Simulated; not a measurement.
**CrTe2 monolayer (2H): phonons and vibrational spectra**

How does CrTe2 monolayer (2H) vibrate, and is this structure a minimum?

Program: an electronic-structure code. Level of theory: DFT PBE, scalar-relativistic, plane waves, PAW. Results are calculated unless marked as measured.

## (1) Set-up

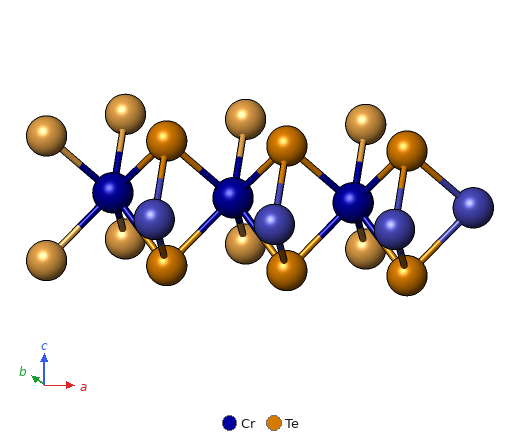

The starting structure, seen slightly off an axis (chromium blue, tellurium orange). 3×1×1 cells are drawn. Some periodic images of atoms are drawn too.

The cell holds 3 atoms: 1 Cr and 2 Te. Its edges and angles: a = 3.430 Å, b = 3.430 Å, c = 20.000 Å, α = 90.0°, β = 90.0°, γ = 120.0°. Vacuum lies along c.

## (2) Rough relaxation

A rough relaxation comes first, because large forces or stress need no tight tolerances yet.

The program solves this slab on a cell height of its own, 31.0 Å, in place of the one typed.

input.yaml

```yaml
crystal:
  lattice:
    - [3.43, 0.0, 0.0]
    - [-1.715, 2.97047, 0.0]
    - [0.0, 0.0, 20.0]
  atoms:
    - { symbol: Cr, position: [0.333333, 0.666667, 0.5] }
    - { symbol: Te, position: [0.666667, 0.333333, 0.59] }
    - { symbol: Te, position: [0.666667, 0.333333, 0.41] }
  periodic: [true, true, false]
kpoints:
  mp_grid: { grid: [6, 6, 1] }
hamiltonian:
  xc: pbe
scf:
  occupations: { method: gaussian, width: 0.1 }
output:
  forces: true
  stress: true
  eigenvalues: true
relax:
  adjacent_minimum: "off"
  f_tol: 0.05
  max_steps: 80
  cell: { stress_2d_tol: 0.02 }
```

Run with:

```console
> dft run input.yaml --threads 8 --pin off --max-ram 14336MiB --backend cpu --events-out ev --progress --plain --runs-dir out
```

Numbers of over 12 decimals in the logs are rounded to 6 here.

What it wrote:

```text
[...]
F+E_penalty+E_count = -17337.89065106 eV   max|allowed force component| = 3.621e-5 eV/Å   (the final SCF, on the basis selected at the relaxed cell)
  cell:  # Å, volume = 325.3341 Å³
    - [3.481117, 0, 0.0]
    - [-1.740558, 3.014736, 0.0]
    - [0.0, 0.0, 31.0]
  atoms:
    - { symbol: Cr, position: [0.333333, 0.666667, 0.322581] }
    - { symbol: Te, position: [0.666667, 0.333333, 0.377670] }
    - { symbol: Te, position: [0.666667, 0.333333, 0.267492] }
[key lines of the parts left out:]
SCF converged after 9 iterations
Free energy (F): -17337.890651 eV
Fermi energy:    -4.554898 eV
P = ½ c Tr σ = 0.0015 N/m
```

Run time: 4.5 s. Hardware: 8 threads of Intel Xeon 6975P-C (Granite Rapids), shared host; peak memory 0.78 GiB.

Step by step:

| step | energy less that of the first step (eV) | largest force component (eV/Å) | volume (Å³) |
| --- | --- | --- | --- |
| 1 | 0.0000 | 0.8263 | 315.85 |
| 2 | 0.0732 | 1.5302 | 324.65 |
| 3 | -0.0778 | 0.1401 | 323.63 |
| 4 | -0.0798 | 0.0200 | 325.31 |
| 5 | -0.0798 | 0.0034 | 325.49 |
| 6 | -0.0798 | 0.0000 | 325.33 |
| 7* | -0.0803 | 0.0000 | 325.33 |

Relaxation steps marked * repeat the geometry before them on a plane-wave basis chosen anew for their cell, so energy and pressure can jump there. Relaxation step 2 was tried and not accepted.

The run keeps the 12 symmetry operations that it works with, so distortions that break them were not tested.

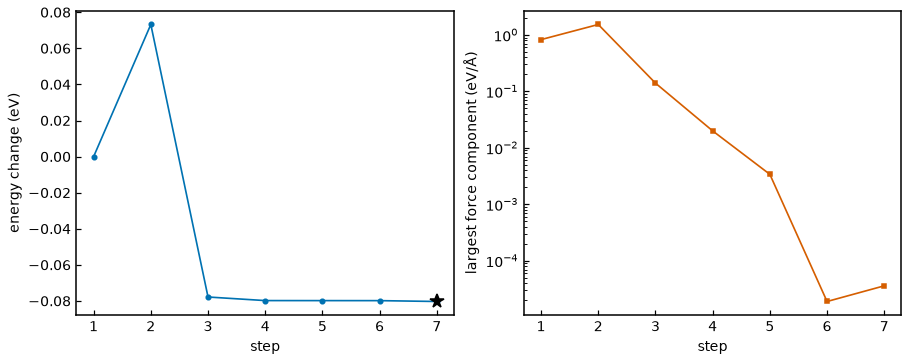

Energy and largest force along the relaxation. Stars mark steps on a basis chosen anew.

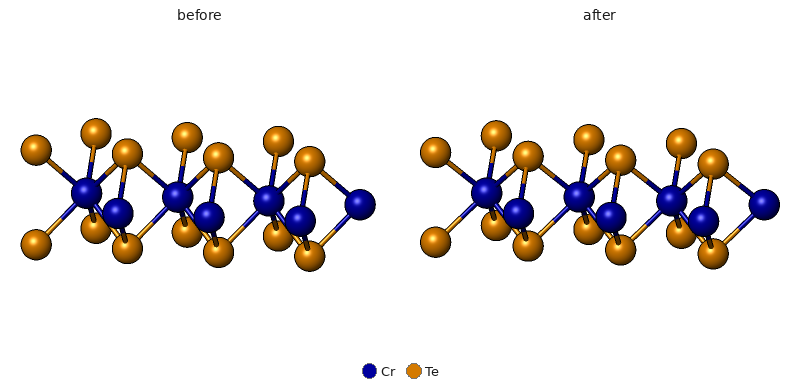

The structure before and after the relaxation, drawn at the same scale.

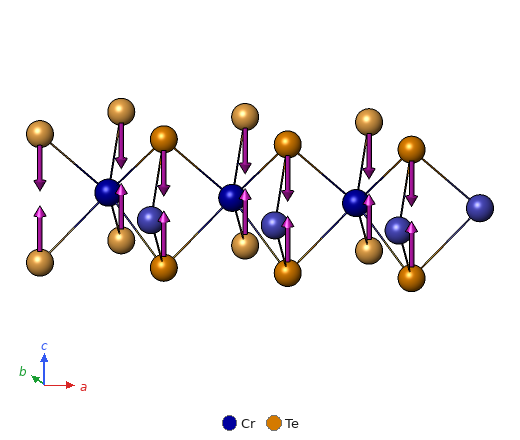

Displacements in the relaxation, exaggerated, measured against the changing cell; the longest in the cell stands for 0.09 Å. 3×1×1 cells are drawn. Some periodic images of atoms are drawn too.

| cell as run | before | after | change |
| --- | --- | --- | --- |
| a (Å) | 3.430 | 3.481 | +1.5 % |
| b (Å) | 3.430 | 3.481 | +1.5 % |

The atoms that moved most (Å, along periodic axes as changes of fractional coordinates times the final cell, across vacuum about the mean position):

| atom | dx | dy | dz | length |
| --- | --- | --- | --- | --- |
| Te2 | 0.000 | 0.000 | -0.092 | 0.092 |
| Te3 | 0.000 | 0.000 | 0.092 | 0.092 |

The relaxed structure:

```cif
data_structure
_symmetry_space_group_name_H-M 'P 1'
_symmetry_Int_Tables_number 1
_cell_length_a 3.4811
_cell_length_b 3.4811
_cell_length_c 31.0000
_cell_angle_alpha 90.000
_cell_angle_beta 90.000
_cell_angle_gamma 120.000
_cell_volume 325.33
loop_
_atom_site_label
_atom_site_type_symbol
_atom_site_fract_x
_atom_site_fract_y
_atom_site_fract_z
_atom_site_occupancy
Cr1 Cr 0.33333 0.66667 0.32258 1
Te2 Te 0.66667 0.33333 0.37767 1
Te3 Te 0.66667 0.33333 0.26749 1
```

A gap read on the k-mesh alone can miss the band edges.

This step gave:

| Property | Result |
| --- | --- |
| gap on the k-mesh | 0.5261 eV |
| direct gap on mesh | 0.5261 eV |
| area per atom | 3.498 Å² |

The relaxation ends with a largest force component of 3.6e-5 eV/Å.

## (3) Bringing the structure to rest

The cell and atoms are relaxed, since residual forces and stress would shift the frequencies.

input.yaml

```yaml
crystal:
  lattice:
    - [3.4811168581, 0.0, 0.0]
    - [-1.7405584291, 3.0147356327, 0.0]
    - [0.0, 0.0, 31.0]
  atoms:
    - { symbol: Cr, position: [0.3333333333, 0.6666666667, 0.3225806452] }
    - { symbol: Te, position: [0.6666666667, 0.3333333333, 0.3776695732] }
    - { symbol: Te, position: [0.6666666667, 0.3333333333, 0.2674917171] }
  periodic: [true, true, false]
kpoints:
  mp_grid: { grid: [12, 12, 1] }
hamiltonian:
  xc: pbe
scf:
  occupations: { method: gaussian, width: 0.02 }
output:
  forces: true
  stress: true
  eigenvalues: true
  write_density: true
  write_potential: true
  elf: true
  volumetric_format: npy
relax:
  adjacent_minimum: "off"
  f_tol: 0.005
  max_steps: 80
  cell: { stress_2d_tol: 0.02 }
```

What it wrote:

```text
[...]
Crystal: 3 atoms, lattice volume = 325.334 Å³
Basis set: ecut = 420 eV, 6337 PW (Γ), exchange–correlation on 48×48×432 points (8 copies of the dense FFT grid, shifted against one another)
Bands: 28, of which v1, the nominal top of the filled ones, is band 23 counted from 1 (22 counted from 0)
Symmetry: 12 space group operations
[...]
k-points: 19 of 144 (time reversal used)
[...]
SCF iter   1: F=—  HF=-17337.892462 eV  |F-HF|=—  |Δ(HF+E_count)|=         —  Δρ=1.67e-3  dr2=5.77e-3  ethr=1.77e-3  ⟨swp⟩=18.1  Hψ=3910  notcnv=0
[...]
SCF iter   9: F=-17337.893545 eV  HF=-17337.893545 eV  |F-HF|=9.43e-9  |Δ(HF+E_count)|=   7.96e-8  Δρ=1.50e-6  dr2=8.34e-9  ethr=3.53e-11  ⟨swp⟩=9.9  Hψ=3674  notcnv=0
SCF 1 converged in 9 iterations: F = -17337.893545 eV  dr2 = 8.34e-9
[...]
relax step   1: F+E_penalty+E_count = -17337.89354536 eV  Δ(F+E_penalty+E_count) = +0.000e0 eV  max|allowed force component| = 5.025e-3 eV/Å  Δτ_max = 0.0000 Å  P = +0.006 N/m  Ω = 325.334 Å³  fix = [c, alpha, beta]  reactions: c +0.000 N/m  (9 SCF iters, dr2 threshold 1.00e-7 eV, accepted)
Crystal: 3 atoms, lattice volume = 325.491 Å³
[...]
SCF iter   7: F=-17337.893531 eV  HF=-17337.893531 eV  |F-HF|=6.84e-10  |Δ(HF+E_count)|=  2.47e-10  Δρ=1.30e-7  dr2=4.46e-11  ethr=3.43e-12  ⟨swp⟩=8.3  Hψ=3278  notcnv=0
SCF 2 converged in 7 iterations: F = -17337.893531 eV  dr2 = 4.46e-11
relax step   2: F+E_penalty+E_count = -17337.89353078 eV  Δ(F+E_penalty+E_count) = +1.457e-5 eV  max|allowed force component| = 1.108e-2 eV/Å  Δτ_max = 0.0016 Å  P = +0.008 N/m  Ω = 325.491 Å³  energy of the carried Pulay correction = -7.306e-6 eV  fix = [c, alpha, beta]  (7 SCF iters, dr2 threshold 1.58e-9 eV, rejected (line search))
Crystal: 3 atoms, lattice volume = 325.411 Å³
[...]
SCF iter   9: F=-17337.893545 eV  HF=-17337.893545 eV  |F-HF|=4.73e-11  |Δ(HF+E_count)|=  2.91e-11  Δρ=7.82e-9  dr2=2.28e-13  ethr=1.00e-12  ⟨swp⟩=6.7  Hψ=2572  notcnv=0
SCF 3 converged in 9 iterations: F = -17337.893545 eV  dr2 = 2.28e-13
relax step   3: F+E_penalty+E_count = -17337.89354513 eV  Δ(F+E_penalty+E_count) = +2.255e-7 eV  max|allowed force component| = 2.607e-4 eV/Å  Δτ_max = 0.0006 Å  P = +0.003 N/m  Ω = 325.411 Å³  energy of the carried Pulay correction = -3.600e-6 eV  fix = [c, alpha, beta]  reactions: c +0.000 N/m  (9 SCF iters, accepted)
[...]
SCF iter  10: F=-17337.893548 eV  HF=-17337.893548 eV  |F-HF|=1.02e-10  |Δ(HF+E_count)|=  5.82e-11  Δρ=4.81e-9  dr2=6.39e-14  ethr=1.00e-12  ⟨swp⟩=10.8  Hψ=3865  notcnv=0
SCF 4 converged in 10 iterations: F = -17337.893548 eV  dr2 = 6.39e-14
relax step   4: F+E_penalty+E_count = -17337.89354835 eV  Δ(F+E_penalty+E_count) = -3.216e-6 eV  max|allowed force component| = 2.600e-4 eV/Å  Δτ_max = 0.0000 Å  P = +0.003 N/m  Ω = 325.411 Å³  fix = [c, alpha, beta]  reactions: c +0.000 N/m  stress off target by 2.76e-3 N/m on what of the cell is left free  SCF on the basis re-selected at this cell (its energy is not comparable with the rows above)  (10 SCF iters)
[...]
SCF converged after 10 iterations
Free energy (F): -17337.893548 eV
[...]
Internal energy: -17337.893548 eV  (E = F + TS)
E sigma→0 (E₀):  -17337.893548 eV
Fermi energy:    -4.554127 eV
[...]
--- Forces (eV/Å), atoms counted from 1 ---
  atom   1  Cr     0.00000000     0.00000000     0.00000000
  atom   2  Te    -0.00000000     0.00000000     0.00026000
  atom   3  Te    -0.00000000     0.00000000    -0.00026000
  max |Σ_I F_I| component: 4.16e-17 eV/Å
--- 2D stress c σ (N/m, compression-positive) ---
        0.002763       0.000000       0.000000
        0.000000       0.002763      -0.000000
        0.000000      -0.000000       0.000000
  P = ½ c Tr σ = 0.0028 N/m
--- Band table (eV; the first three rows and the last of 19) ---
  k-point 0: bands = [... 19 lower, -6.0494, -5.4589, -5.4589, -5.0758, -1.7220 (-1.7220°), -1.7220 (-1.7220°), -1.7171, -1.7171, ... 1 higher]
  k-point 1: bands = [... 19 lower, -6.0071, -5.5493, -5.4779, -5.0847, -2.3064, -2.2445, -1.9531, -1.7390, ... 1 higher]
  k-point 2: bands = [... 19 lower, -5.8874, -5.7846, -5.6639, -5.1471, -3.2210, -3.0293, -2.4945, -1.7829, ... 1 higher]
  k-point 18: bands = [... 19 lower, -8.1117, -7.6829, -6.0844, -4.8186, -4.2896, -3.5472, -3.3718, -1.8166, ... 1 higher]
  ° read free of the cell's end (the report's vacuum.weakly_bound_levels)
--- Relaxed structure (3 steps of the walk, 2 accepted, 1 SCFs on fresh bases) ---
[...]
cell:  # Å, volume = 325.4112 Å³
    - [3.481529, 2.887086670110461e-11, 0]
    - [-1.740765, 3.015093, 0]
    - [0, 0, 31.0]
  atoms:
    - { symbol: Cr, position: [0.333333, 0.666667, 0.322581] }
    - { symbol: Te, position: [0.666667, 0.333333, 0.377651] }
    - { symbol: Te, position: [0.666667, 0.333333, 0.267510] }
```

Run time: 7.3 s. Hardware: 8 threads; peak memory 0.98 GiB; 46 s of CPU time.

Little changed from the start: no atom moved by 0.005 Å and no cell edge by 0.1 %.

Numbers from this step:

```yaml
gap_on_the_k_mesh: 0.5290 eV
direct_gap_on_mesh: 0.5290 eV
area_per_atom: 3.499 Å²
```

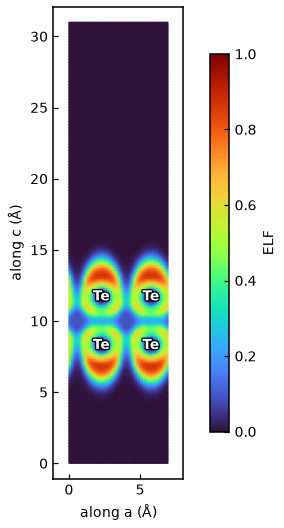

ELF in the ac plane at fractional y = 0.333, with atoms of Te within 0.2 Å of it. It is the smooth field of the valence electrons, not physical close to the nuclei.

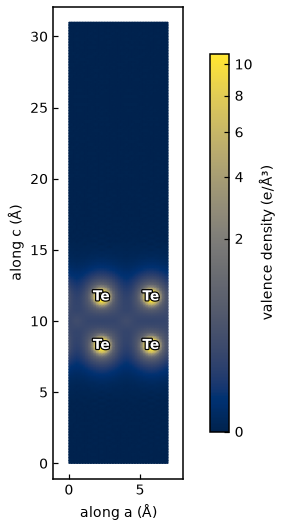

Valence density in the ac plane at fractional y = 0.333, with atoms of Te within 0.2 Å of it. It is the smooth field of the valence electrons, not physical close to the nuclei. The colour scale is stretched toward low values.

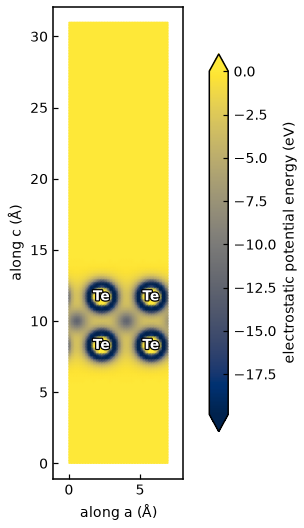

Electrostatic potential energy in the ac plane at fractional y = 0.333, with atoms of Te within 0.2 Å of it. With pseudopotentials it is smooth inside the atoms' cores, unlike the true potential.

## (4) Relaxing to small forces for the phonons

Phonons need a cell at rest on their own settings, so the relaxation is repeated with tight tolerances on forces and stress, using the mesh and the filling of the phonon run that follows.

input.yaml

```yaml
crystal:
  lattice:
    - [3.4815293492, 0.0, 0.0]
    - [-1.7407646746, 3.0150928604, 0.0]
    - [0.0, 0.0, 31.0]
  atoms:
    - { symbol: Cr, position: [0.3333333333, 0.6666666667, 0.3225806452] }
    - { symbol: Te, position: [0.6666666667, 0.3333333333, 0.3776514955] }
    - { symbol: Te, position: [0.6666666667, 0.3333333333, 0.2675097949] }
  periodic: [true, true, false]
kpoints:
  mp_grid: { grid: [12, 12, 1] }
hamiltonian:
  xc: pbe
scf:
  occupations: { method: fixed }
output:
  forces: true
  stress: true
  eigenvalues: true
relax:
  adjacent_minimum: "off"
  f_tol: 0.001
  max_steps: 60
  cell: { stress_2d_tol: 0.002 }
```

What it wrote:

```text
[...]
Crystal: 3 atoms, lattice volume = 325.411 Å³
Basis set: ecut = 420 eV, 6337 PW (Γ), exchange–correlation on 48×48×432 points (8 copies of the dense FFT grid, shifted against one another)
Bands: 28, of which v1, the nominal top of the filled ones, is band 23 counted from 1 (22 counted from 0)
Symmetry: 12 space group operations
[...]
° read free of the cell's end (the report's vacuum.weakly_bound_levels)
--- Relaxed structure (2 steps of the walk, 2 accepted, 1 SCFs on fresh bases) ---
[...]
cell:  # Å, volume = 325.4269 Å³
    - [3.481613, 0.0, 0]
    - [-1.740807, 3.015166, 0]
    - [0, 0, 31.0]
  atoms:
    - { symbol: Cr, position: [0.333333, 0.666667, 0.3225806452] }
    - { symbol: Te, position: [0.666667, 0.333333, 0.377652] }
    - { symbol: Te, position: [0.666667, 0.333333, 0.267509] }
[key lines of the parts left out:]
SCF converged after 10 iterations
Free energy (F): -17337.893548 eV
Fermi energy:    -4.818684 eV
P = ½ c Tr σ = -0.0004 N/m
```

Wall time 4.6 s (8 threads); peak memory 0.97 GiB; 32 s of CPU time.

Little changed from the start: no atom moved by 0.005 Å and no cell edge by 0.1 %.

Numbers from this step:

```yaml
gap_on_the_k_mesh: 0.5289 eV
direct_gap_on_mesh: 0.5289 eV
```

The largest force component left is 0.23 meV/Å, within the tolerances set.

(Part 1 of 3 ends here.)

[Logs are printed without paths, hosts, clocks, repeated set-up lines and the standing remarks that a program may print on its own settings, such as how far it seeks lower states.]

[Hosts, paths, dates, database ids (printed as entryN), source tags and the programs' standing remarks are cut or masked in the printed files.]
